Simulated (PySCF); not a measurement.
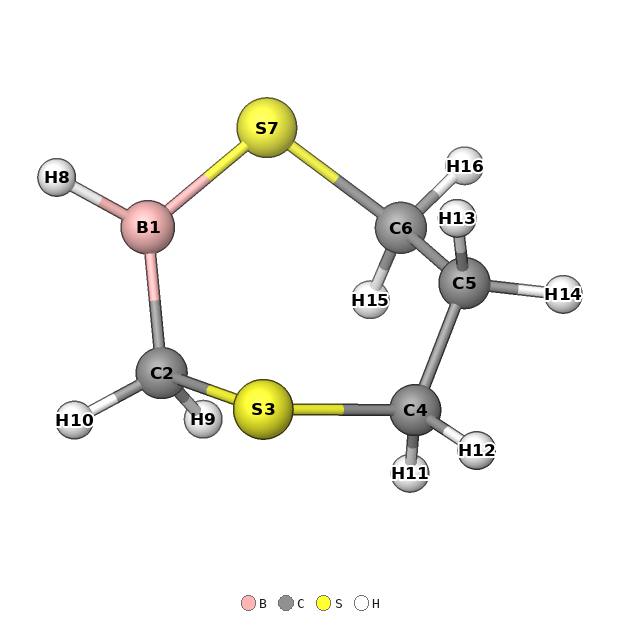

Computed geometry: GFN2-xTB optimisation. No frequency run is at hand to confirm it as a minimum. Method: B3LYP/pcJ-1 indirect spin-spin coupling, non-relativistic, gas phase (PySCF 2.14.0). Isotopes: 11B, 13C, 1H, 33S.

Give the spin–spin coupling constants of these pairs, with the number of bonds between them: B1/C2, B1/H8, B1/S7, B1/S3, B1/C6, B1/H10, B1/H9, B1/C5, B1/H16, B1/H15.

```json
{"pair": "B1, C2", "bonds apart": "1", "J (Hz)": "60.5"}
{"pair": "B1, H8", "bonds apart": "1", "J (Hz)": "147.0"}
{"pair": "B1, S7", "bonds apart": "1", "J (Hz)": "−7.6"}
{"pair": "B1, S3", "bonds apart": "2", "J (Hz)": "−0.6"}
{"pair": "B1, C6", "bonds apart": "2", "J (Hz)": "−1.9"}
{"pair": "B1, H10", "bonds apart": "2", "J (Hz)": "−2.8"}
{"pair": "B1, H9", "bonds apart": "2", "J (Hz)": "−2.8"}
{"pair": "B1, C5", "bonds apart": "3", "J (Hz)": "0.6"}
{"pair": "B1, H16", "bonds apart": "3", "J (Hz)": "7.5"}
{"pair": "B1, H15", "bonds apart": "3", "J (Hz)": "2.7"}
```

The geometry is semi-empirical. Around B such bond lengths and angles can be off by a tenth of an ångström or more and by several degrees, and values that hang on the shape move with them.

Cost: the B3LYP/pcJ-1 indirect spin-spin coupling run behind this (16 atoms in its input) took 2.9 min of wall time on one thread of Arm Neoverse N1, with a peak memory of 1.2 GiB. The host was shared, so the time is rough.
